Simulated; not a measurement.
# Run report: LaIr2Si2, single-point calculation

System: LaIr2Si2 (I4/mmm, 5 atoms in the cell).
Method: DFT PBEsol, spin-orbit coupling, plane waves, PAW.

It belongs to a series of runs on one base structure; here: volume × 1.05, atoms carried along. Figures and captions count atoms from 1; the log counts them from 0 in places.

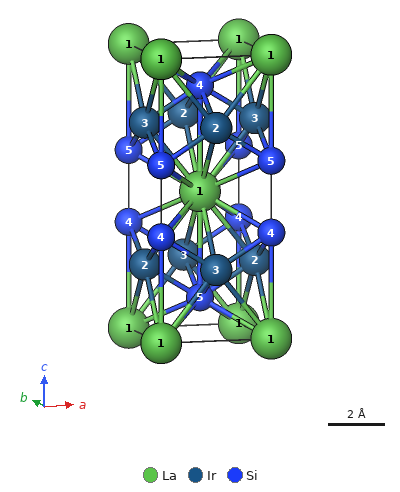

Figure 1. The input geometry (ball-and-stick view of the cell 2 times as large as that of the calculation, set on its symmetry axes, seen slightly off an axis; atoms are numbered from 1 in the order of the input).

## Input file
```yaml
crystal:
  lattice:
    - [-2.0821868716, 2.0821868716, 5.1998950463]
    - [2.0821868716, -2.0821868716, 5.1998950463]
    - [2.0821868716, 2.0821868716, -5.1998950463]
  atoms:
    - { symbol: La, position: [0.0, 0.0, 0.0] }
    - { symbol: Ir, position: [0.75, 0.25, 0.5] }
    - { symbol: Ir, position: [0.25, 0.75, 0.5] }
    - { symbol: Si, position: [0.3733698459, 0.3733698459, 0.0] }
    - { symbol: Si, position: [0.6266301541, 0.6266301541, 0.0] }
basis:
  ecutwfc: 420
  ecutrho_ratio: 4
kpoints:
  mp_grid: { grid: [6, 6, 6] }
hamiltonian:
  xc: pbesol
scf:
  occupations: { method: gaussian, width: 0.05 }
output:
  forces: true
  stress: true
  eigenvalues: true
  populations: true
  hubbard: { sites: [{ species: La, l: f }] }
  topological_invariants: true
magnetization:
  noncollinear: true
  spin_orbit: true
```

Launched with:
```bash
dft run input.yaml --threads 8 --pin off --max-ram 15360MiB --backend cpu --events-out ev --progress --plain --runs-dir out
```

## Log
```
basis.fft_grid_basis auto: the FFT boxes are laid along the combinations [[1, 0, 1], [0, 1, 1], [0, 0, 1]] of the cell's own vectors, 4.164, 4.164 and 5.976 Å long. The dense box has 30×30×40 points. Along the cell's own vectors, as sized, it would have 40×40×40, 1.78 times as many. Of the 16 symmetry operations that the crystal satisfies within crystal.symmetry.tolerance (time reversal apart; of a slab, those that keep its plane) the dense box along the cell's own vectors carries 16, and the one as laid loses 12 of those. basis.fft_grid_basis: typed keeps the cell's own vectors: state it where this run's energies or levels are differenced outside the engine with another run's, or held beside a run that keeps those vectors.
La: projections on atomic orbitals take those of the free atom [Kr 4d10] 4f0 5s2 5p6 5d1 6s2, of charge +0.00 (hamiltonian.pseudopotentials.projection_atoms); the dataset's partial waves leave at most 8.5e-6 of an orbital's norm unspanned inside its sphere
band count auto-derived: 80 (N_el = 53.0; filled up to band 53; 64 without output.topological_invariants, output.pair_interaction, output.eigenstates.de_dk, output.active_space.bands or, under a hybrid functional, output.transmission)
Engine: dft, aarch64-unknown-linux-gnu
Pseudopotentials: kind: paw_fr
Pseudopotential: La, paw_fr, valence charge 11, recommended cutoff 420 eV (normal), La.paw#standard-fr
Pseudopotential: Ir, paw_fr, valence charge 17, recommended cutoff 420 eV (normal), Ir.paw#standard-fr
Pseudopotential: Si, paw_fr, valence charge 4, recommended cutoff 420 eV (normal), Si.paw#standard-fr
Functional definition: PBEsol
  exchange = pbesol_x
  correlation = pbesol_c
non-collinear run that drives no moment, with spin-orbit: no starting moment large enough to seed its density (crystal.atoms[].spin), no starting occupations that ask for one, no magnetisation constraint and no magnetic field, so the semilocal B_xc is pinned to zero
Crystal: 5 atoms, lattice volume = 90.177 Å³
Basis set: ecut = 420 eV, 1717 PW (Γ), FFT grids on a1+a3, a2+a3, a3, exchange–correlation on 60×60×80 points (8 copies of the dense FFT grid, shifted against one another)
Bands: 80, of which v1, the nominal top of the filled ones, is band 53 counted from 1 (52 counted from 0)
Symmetry: 16 space group operations + 16 with time reversal
Magnetic group: BNS 139.532 (UNI 1192), of the structure as read, at distance tolerance 4.5e-5 Å
k-points: 30 of 216
Projection manifold: j_resolved (fully-relativistic pseudo-atomic orbitals)
Non-local potential: La, projectors of the file, l = 0: 3, l = 1: 4, l = 2: 4, l = 3: 6
Non-local potential: Ir, projectors of the file, l = 0: 3, l = 1: 4, l = 2: 4, l = 3: 2
Non-local potential: Si, projectors of the file, l = 0: 2, l = 1: 4, l = 2: 4
PAW form: soft (Blöchl's): semilocal exchange-correlation on the pseudo side does not see the compensation charge
PAW frozen core: La, regenerated for the run's functional, and the local potential with it (the file was generated under x = pbe(κ = 0.804, μ = 0.2195149727645171), c = pbe(β = 0.06672455060314922))
PAW frozen core: Ir, regenerated for the run's functional, and the local potential with it (the file was generated under x = pbe(κ = 0.804, μ = 0.2195149727645171), c = pbe(β = 0.06672455060314922))
PAW frozen core: Si, regenerated for the run's functional, and the local potential with it (the file was generated under x = pbe(κ = 0.804, μ = 0.2195149727645171), c = pbe(β = 0.06672455060314922))
PAW one-centre angular grid: La, 590 points (default); XC on 64 Gauss nodes
PAW one-centre angular grid: Ir, 590 points (default); XC on 64 Gauss nodes
PAW one-centre angular grid: Si, 110 points (default); XC on 64 Gauss nodes
Initial density: superposition of atomic densities (chi_scale 0.1, normalization cell, long waves kept (reshape's long-wave potential 0.00 eV rms))
Initial wavefunctions: pseudopotential atomic-orbital guess
Functional: x = pbesol(κ = 0.804, μ = 0.12345679012345678), c = pbesol(β = 0.046)
SCF iter   1: F=—  HF=-31078.750146 eV  |F-HF|=—  |Δ(HF+E_count)|=         —  Δρ=1.23e-1  dr2=3.47e1  dr2_m=0.00e0 (ungated)  ethr=3.10e-3  |M|=0.00e0 ∫|m|=0.00e0 μB  |m|>n=0.0e0 m-floor=0.0e0 τ_xc=0.0e0  β_m=0.30  ⟨swp⟩=5.7  Hψ=5299  notcnv=0  defer=16
preconditioner: auto → Kerker (q_TF=auto, 2.497 Å⁻¹)  [metal: Δε(μ)=0.028 eV  Ē_g=7.753 eV  σ=0.050 eV  W_gap=0.29  n_scr=32 (ndim 8)  ℏωp=23.1 eV  f_vac=0.000  D(μ)=6.75/eV (n_scr^D=78)]
spin=Noncollinear: Kerker preconditioning applied to the charge; magnetization (m_x, m_y, m_z) channels mix plain (no charge-response kernel on spin).
SCF iter   2: F=—  HF=-31075.672718 eV  |F-HF|=—  |Δ(HF+E_count)|=    3.08e0  Δρ=3.83e-2  dr2=2.17e0  dr2_m=0.00e0 (ungated)  ethr=3.10e-3  |M|=0.00e0 ∫|m|=0.00e0 μB  |m|>n=0.0e0 m-floor=0.0e0 τ_xc=0.0e0  β_m=0.33  ⟨swp⟩=2.9  Hψ=2053  notcnv=0  defer=632
SCF iter   3: F=—  HF=-31075.385606 eV  |F-HF|=—  |Δ(HF+E_count)|=   2.87e-1  Δρ=2.22e-2  dr2=6.37e-1  dr2_m=0.00e0 (ungated)  ethr=3.10e-3  |M|=0.00e0 ∫|m|=0.00e0 μB  |m|>n=0.0e0 m-floor=0.0e0 τ_xc=0.0e0  β_m=0.50  ⟨swp⟩=2.6  Hψ=1217  notcnv=0  defer=638
SCF iter   4: F=—  HF=-31075.244593 eV  |F-HF|=—  |Δ(HF+E_count)|=   1.41e-1  Δρ=7.41e-3  dr2=7.48e-2  dr2_m=0.00e0 (ungated)  ethr=1.20e-3  |M|=0.00e0 ∫|m|=0.00e0 μB  |m|>n=0.0e0 m-floor=0.0e0 τ_xc=0.0e0  β_m=0.67  ⟨swp⟩=2.7  Hψ=1329  notcnv=0  defer=646
SCF iter   5: F=—  HF=-31075.216243 eV  |F-HF|=—  |Δ(HF+E_count)|=   2.84e-2  Δρ=1.65e-3  dr2=5.04e-3  dr2_m=0.00e0 (ungated)  ethr=1.41e-4  |M|=0.00e0 ∫|m|=0.00e0 μB  |m|>n=0.0e0 m-floor=0.0e0 τ_xc=0.0e0  β_m=0.83  ⟨swp⟩=2.2  Hψ=1716  notcnv=0  defer=660
SCF iter   6: F=—  HF=-31075.215506 eV  |F-HF|=—  |Δ(HF+E_count)|=   7.37e-4  Δρ=5.89e-4  dr2=6.44e-4  dr2_m=0.00e0 (ungated)  ethr=9.52e-6  |M|=0.00e0 ∫|m|=0.00e0 μB  |m|>n=0.0e0 m-floor=0.0e0 τ_xc=0.0e0  β_m=0.92  ⟨swp⟩=2.0  Hψ=1643  notcnv=0  defer=660
SCF iter   7: F=—  HF=-31075.215354 eV  |F-HF|=—  |Δ(HF+E_count)|=   1.52e-4  Δρ=3.08e-4  dr2=1.76e-4  dr2_m=0.00e0 (ungated)  ethr=1.21e-6  |M|=0.00e0 ∫|m|=0.00e0 μB  |m|>n=0.0e0 m-floor=0.0e0 τ_xc=0.0e0  β_m=0.96  ⟨swp⟩=2.5  Hψ=1447  notcnv=0  defer=660
SCF iter   8: F=—  HF=-31075.215307 eV  |F-HF|=—  |Δ(HF+E_count)|=   4.70e-5  Δρ=9.81e-5  dr2=1.95e-5  dr2_m=0.00e0 (ungated)  ethr=3.33e-7  |M|=0.00e0 ∫|m|=0.00e0 μB  |m|>n=0.0e0 m-floor=0.0e0 τ_xc=0.0e0  β_m=0.97  ⟨swp⟩=2.1  Hψ=1400  notcnv=0  defer=660
SCF iter   9: F=—  HF=-31075.215312 eV  |F-HF|=—  |Δ(HF+E_count)|=   4.96e-6  Δρ=4.04e-5  dr2=3.12e-6  dr2_m=0.00e0 (ungated)  ethr=3.68e-8  |M|=0.00e0 ∫|m|=0.00e0 μB  |m|>n=0.0e0 m-floor=0.0e0 τ_xc=0.0e0  β_m=0.92  ⟨swp⟩=2.2  Hψ=1458  notcnv=0  defer=660
SCF iter  10: F=-31075.215311 eV  HF=-31075.215311 eV  |F-HF|=6.25e-9  |Δ(HF+E_count)|=   9.10e-7  Δρ=3.57e-6  dr2=1.36e-8  dr2_m=0.00e0 (ungated)  ethr=1.89e-10  |M|=0.00e0 ∫|m|=0.00e0 μB  |m|>n=0.0e0 m-floor=0.0e0 τ_xc=0.0e0  ⟨swp⟩=11.3  Hψ=7796  notcnv=0
Converged-ψ floor refinement (derivative, response, wavefunction or occupation consumer): ⟨swp⟩=6.7  Hψ=9178  notcnv=0
SCF 1 converged in 10 iterations: F = -31075.215311 eV  dr2 = 1.36e-8
  greatest PAW one-centre occupation: 1.000 electrons in one spin orbital (limit 2), on the Ir atom at site 2 (counted from 0), in its partial waves of l = 0
```

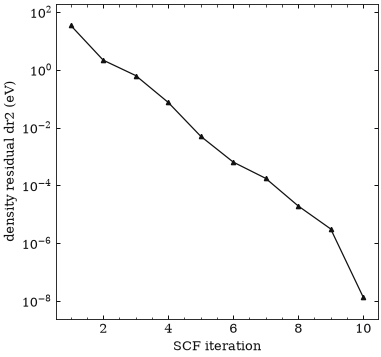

Figure 2. Convergence of the self-consistent field: density residual dr2 against the SCF iteration. The residual falls at every step.

```
SCF converged after 10 iterations
Magnetization: |M| = 0.0000 μB,  M = (+0.0000, +0.0000, +0.0000) μB
Absolute magnetization: 0.0000 μB (∫|m|)
  site 0: m = (+0.0000, +0.0000, +0.0000) μB, |m| = 0.0000 μB  (R = 1.33 Å)
  site 1: m = (+0.0000, +0.0000, +0.0000) μB, |m| = 0.0000 μB  (R = 1.01 Å)
  site 2: m = (+0.0000, +0.0000, +0.0000) μB, |m| = 0.0000 μB  (R = 1.01 Å)
  site 3: m = (+0.0000, +0.0000, +0.0000) μB, |m| = 0.0000 μB  (R = 1.01 Å)
  site 4: m = (+0.0000, +0.0000, +0.0000) μB, |m| = 0.0000 μB  (R = 1.01 Å)
Free energy (F): -31075.215311 eV
Harris-Foulkes:  -31075.215311 eV  (|F-HF|=6.25e-9)
Internal energy: -31075.212463 eV  (E = F + TS)
E sigma→0 (E₀):  -31075.213887 eV
Entropy (-TS):   -0.002848 eV (-0.570 meV/atom)
Fermi energy:    15.694397 eV
--- Per-component energies (eV) ---
  E_band       = -421.204578
  E_kinetic    = 1521.883168
  E_local      = -4365.473603  (includes V_loc(G=0)·N_el)
  E_nonlocal   = 281.641959
  E_hartree    = 1759.008270
  E_xc         = -782.831236
  E_vxc        = -843.317089  (∫ρ·V_xc dr)
  E_paw        = -24558.620372  (= ΣΔE_a)
  E_vpaw       = -533.948912  (= ΣTr[D̂ρ^β])
  E_aug_tail   = 0.000137  (compensation charges beyond the density's cutoff)
  E_ewald      = -4931.595325
  E_core_change = 0.774540  (= ΣΔE_core)
  E_smearing   = -0.002848  (= −TS)
  E_closure    = -0.000000  (closes the sum)
  Σ components = -31075.215311   (vs F -31075.215311, Δ=0.00e0)
--- Forces (eV/Å), atoms counted from 1 ---
  atom   1  La     0.00000000     0.00000000     0.00000000
  atom   2  Ir     0.00000000     0.00000000     0.00000000
  atom   3  Ir     0.00000000     0.00000000     0.00000000
  atom   4  Si     0.00000000     0.00000000    -0.42315301
  atom   5  Si    -0.00000000     0.00000000     0.42315301
  max |Σ_I F_I| component: 2.26e-17 eV/Å
--- Stress (GPa, compression-positive) ---
       -8.270067       0.000000      -0.000000
        0.000000      -8.270067       0.000000
       -0.000000      -0.000000      -7.334890
  P = ⅓ Tr σ = -7.9583 GPa (-79.583 kbar)
--- Band table (eV; the first three rows and the last of 30) ---
  k-point 0: bands = ["-76.5168", "-76.5168", "-76.5027", "-76.5027", "-43.4739", "-43.4739", "-43.4238", "-43.4238", "-30.0649", "-30.0649", "-29.8482", "-29.8482", "-29.8479", "-29.8479", "-29.8096", "-29.8096", "-16.5042", "-16.5042", "-1.9705", "-1.9705", "0.3722", "0.3722", "0.4851", "0.4851", "4.5273", "4.5273", "7.3050", "7.3050", "9.0573", "9.0573", "10.4325", "10.4325", "10.6576", "10.6576", "10.8979", "10.8979", "12.6729", "12.6729", "12.6751", "12.6751", "12.8121", "12.8121", "13.1915", "13.1915", "13.7542", "13.7542", "14.1550", "14.1550", "14.6284", "14.6284", "14.7737", "14.7737", "14.9707", "14.9707", "16.0588", "16.0588", "17.0691", "17.0691", "17.1708", "17.1708", "18.0342", "18.0342", "18.1477", "18.1477", "18.1735", "18.1735", "18.4143", "18.4143", "18.4585", "18.4585", "18.7254", "18.7254", "19.4887", "19.4887", "19.6269", "19.6269", "19.7264", "19.7264", "20.0273", "20.0273"]
  k-point 1: bands = ["-76.5151", "-76.5151", "-76.5044", "-76.5044", "-43.4678", "-43.4678", "-43.4302", "-43.4302", "-30.0409", "-30.0409", "-29.8822", "-29.8822", "-29.8416", "-29.8416", "-29.8091", "-29.8091", "-16.4922", "-16.4922", "-2.0147", "-2.0147", "0.3205", "0.3205", "0.3714", "0.3714", "5.1408", "5.1408", "7.4624", "7.4624", "9.4165", "9.4165", "10.2550", "10.2550", "10.9266", "10.9266", "11.1483", "11.1483", "11.4958", "11.4958", "11.7961", "11.7961", "13.0226", "13.0226", "13.4722", "13.4722", "13.6180", "13.6180", "13.8210", "13.8210", "14.1875", "14.1875", "14.5640", "14.5640", "15.0746", "15.0746", "16.0405", "16.0405", "16.4787", "16.4787", "17.5675", "17.5675", "18.0741", "18.0741", "18.1656", "18.1656", "18.2159", "18.2159", "18.3648", "18.3648", "18.4219", "18.4219", "18.4344", "18.4344", "19.6770", "19.6770", "19.9427", "19.9427", "20.2571", "20.2571", "20.4629", "20.4629"]
  k-point 2: bands = ["-76.5115", "-76.5115", "-76.5080", "-76.5080", "-43.4555", "-43.4555", "-43.4430", "-43.4430", "-30.0060", "-30.0060", "-29.9578", "-29.9578", "-29.8150", "-29.8150", "-29.7995", "-29.7995", "-16.4689", "-16.4689", "-2.0898", "-2.0898", "0.1602", "0.1602", "0.3169", "0.3169", "6.1491", "6.1491", "7.7273", "7.7273", "9.0250", "9.0250", "9.6296", "9.6296", "11.1513", "11.1513", "11.4509", "11.4509", "11.8305", "11.8305", "11.9128", "11.9128", "12.4845", "12.4845", "12.7909", "12.7909", "13.3995", "13.3995", "13.6583", "13.6583", "13.9363", "13.9363", "14.1329", "14.1329", "15.1866", "15.1866", "16.3539", "16.3539", "16.5882", "16.5882", "17.8801", "17.8801", "17.9445", "17.9445", "18.0175", "18.0175", "18.1139", "18.1139", "18.2736", "18.2736", "18.3398", "18.3398", "18.3748", "18.3748", "19.3538", "19.3538", "19.7241", "19.7241", "20.4806", "20.4806", "20.6890", "20.6890"]
  k-point 29: bands = ["-76.5168", "-76.5168", "-76.5027", "-76.5027", "-43.4739", "-43.4739", "-43.4238", "-43.4238", "-30.0649", "-30.0649", "-29.8482", "-29.8482", "-29.8479", "-29.8479", "-29.8099", "-29.8099", "-16.5001", "-16.5001", "-1.9990", "-1.9990", "0.2407", "0.2407", "0.4996", "0.4996", "5.7084", "5.7084", "6.0739", "6.0739", "9.5485", "9.5485", "10.3459", "10.3459", "10.4550", "10.4550", "10.6676", "10.6676", "11.4105", "11.4105", "12.2066", "12.2066", "12.6135", "12.6135", "12.6353", "12.6353", "14.4970", "14.4970", "15.3304", "15.3304", "15.3569", "15.3569", "15.3658", "15.3658", "16.0488", "16.0488", "17.1472", "17.1472", "17.6186", "17.6186", "17.8140", "17.8140", "17.8250", "17.8250", "17.9571", "17.9571", "18.2485", "18.2485", "18.2636", "18.2636", "18.6000", "18.6000", "18.6301", "18.6301", "19.1699", "19.1699", "19.5721", "19.5721", "19.5784", "19.5784", "19.9223", "19.9223"]
--- Löwdin populations: 5 sites ---
  site symbol       q [e]
     0     La     10.9900
     1     Ir     16.6127
     2     Ir     16.6127
     3     Si      4.1430
     4     Si      4.1430
  spilling = 0.009406 (of n_electrons = 53.000000)
--- Occupation matrices: 1 shell (Löwdin-built; ε = 2.00e-2, provisional) ---
  La0 f_4F: site group D4h (4/mmm)
  La0 f_4F spinor Tr n = 0.2274  λ = 0.010 0.010 0.011 0.011 0.012 0.012 0.013 0.013 0.022 0.022 0.023 0.023 0.023 0.023  [14× z3 0.14 E3/2u(0.57)]
  Tr n, λ and their labels are of the run-group-symmetrised matrices; stabiliser: 32 of 32 elements of G0×{1,Θ} (closed), max defect 8.1e-17 at τ = 4.2e-3
--- Topological invariants of the lowest 53 bands, as many as the electrons (of this functional, at the state reached) ---
  no Z2 indices: the filled and the empty bands touch
  bands 53 and 54 are not found separated in these cells of the mesh, within one of each symmetry-equivalent set of those that the search began with, neighbours on one line: 63
    smallest gap kept 0 eV, known to 5.3e-4 eV, at k = (0.3333, 0.5000, 0.3333) in reciprocal vectors, cells: 63
  smallest direct gap kept (no minimum is searched for): 0 eV, known to 5.3e-4 eV, at k = (0.0000, 0.0000, 0.0000) in reciprocal vectors
  plane       ν
  k1 = 0      –   in a cell that reaches it, or an image of one, bands 53 and 54 touch: smallest gap kept 0 eV, known to 5.3e-4 eV, at k = (0.0000, 0.0000, 0.0000) in reciprocal vectors
  k1 = 1/2    –   in a cell that reaches it, or an image of one, bands 53 and 54 touch: smallest gap kept 0 eV, known to 5.3e-4 eV, at k = (0.0000, 0.5000, 0.0000) in reciprocal vectors
  k2 = 0      –   in a cell that reaches it, or an image of one, bands 53 and 54 touch: smallest gap kept 0 eV, known to 5.3e-4 eV, at k = (0.0000, 0.0000, 0.0000) in reciprocal vectors
  k2 = 1/2    –   in a cell that reaches it, or an image of one, bands 53 and 54 touch: smallest gap kept 0 eV, known to 5.3e-4 eV, at k = (0.0000, 0.5000, 0.0000) in reciprocal vectors
  k3 = 0      –   in a cell that reaches it, or an image of one, bands 53 and 54 touch: smallest gap kept 0 eV, known to 5.3e-4 eV, at k = (0.0000, 0.0000, 0.0000) in reciprocal vectors
  k3 = 1/2    –   in a cell that reaches it, or an image of one, bands 53 and 54 touch: smallest gap kept 0 eV, known to 5.3e-4 eV, at k = (0.0000, 0.0000, 0.5000) in reciprocal vectors
```

## File populations.tsv
```
# site	symbol	l	j	q
# orbitals = lowdin
# n_electrons = 53.000000
# spilling = 0.009406
# projection_atom_La: [Kr 4d10] 4f0 5s2 5p6 5d1 6s2
0	La	0_5S	0.5	1.943647
0	La	0_6S	0.5	0.490143
0	La	1_5P	0.5	1.991780
0	La	1_5P	1.5	3.971595
0	La	2_5D	1.5	0.990651
0	La	2_5D	2.5	1.374790
0	La	3_4F	2.5	0.106721
0	La	3_4F	3.5	0.120711
1	Ir	0_5S	0.5	1.971647
1	Ir	0_6S	0.5	0.648200
1	Ir	1_5P	0.5	1.996774
1	Ir	1_5P	1.5	3.988909
1	Ir	2_5D	1.5	3.379698
1	Ir	2_5D	2.5	4.627500
2	Ir	0_5S	0.5	1.971647
2	Ir	0_6S	0.5	0.648200
2	Ir	1_5P	0.5	1.996774
2	Ir	1_5P	1.5	3.988909
2	Ir	2_5D	1.5	3.379698
2	Ir	2_5D	2.5	4.627500
3	Si	0_3S	0.5	1.271474
3	Si	1_3P	0.5	0.950746
3	Si	1_3P	1.5	1.920764
4	Si	0_3S	0.5	1.271474
4	Si	1_3P	0.5	0.950746
4	Si	1_3P	1.5	1.920764
```

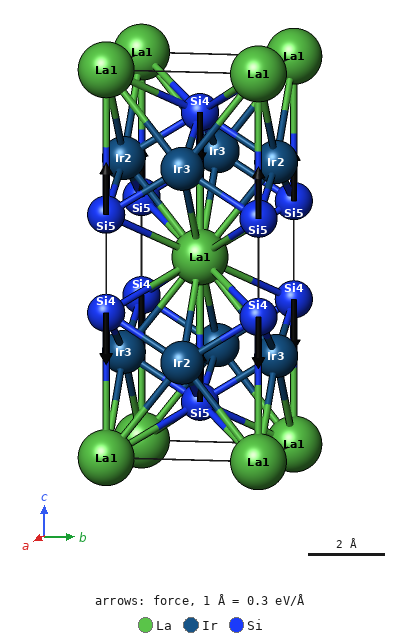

Figure 3. Forces on the atoms as black arrows (ball-and-stick view of the cell 2 times as large as that of the calculation, set on its symmetry axes, seen slightly off an axis; atoms are numbered from 1 in the order of the input). The largest act on Si4, Si5 (0.42 eV/Å). The geometry is not a stationary point of this energy.

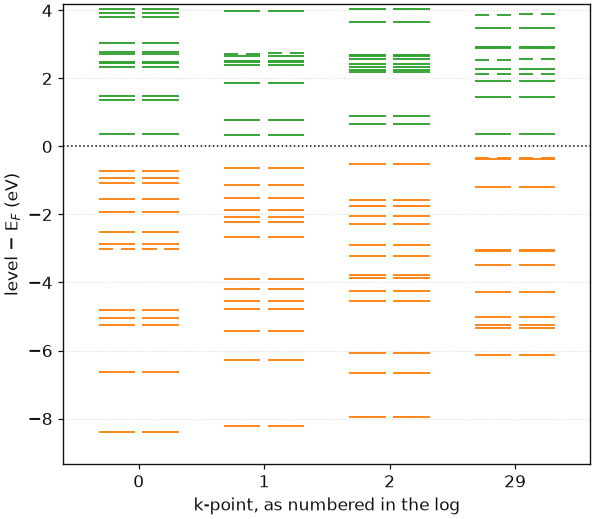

Figure 4. Kohn–Sham levels near the Fermi level (dotted) at the few k-points that the log prints; levels within 0.02 eV of each other stand side by side. The system is metallic on the full mesh.

## Results in brief

- outcome: converged
- space group (tolerance 0.01 Å): I4/mmm (139)
- electrons treated: 53
- free energy: −31075.2153 eV
- Fermi energy: 15.694 eV
- gap on the k-point mesh: none (metallic)
- net moment of the cell: 0.00 μB
- integrated absolute moment: 0.00 μB
- pressure: −7.96 GPa
- largest force (length of the vector): 0.423 eV/Å
- hardware: 8 threads of Arm Neoverse V1, 24 GiB of memory available, shared host
- wall time: 14 s (CPU time 95 s)
- peak memory: 1.3 GiB

## Notes

The cell is under a tension of 8.0 GPa at this level, so it is not at its equilibrium volume.
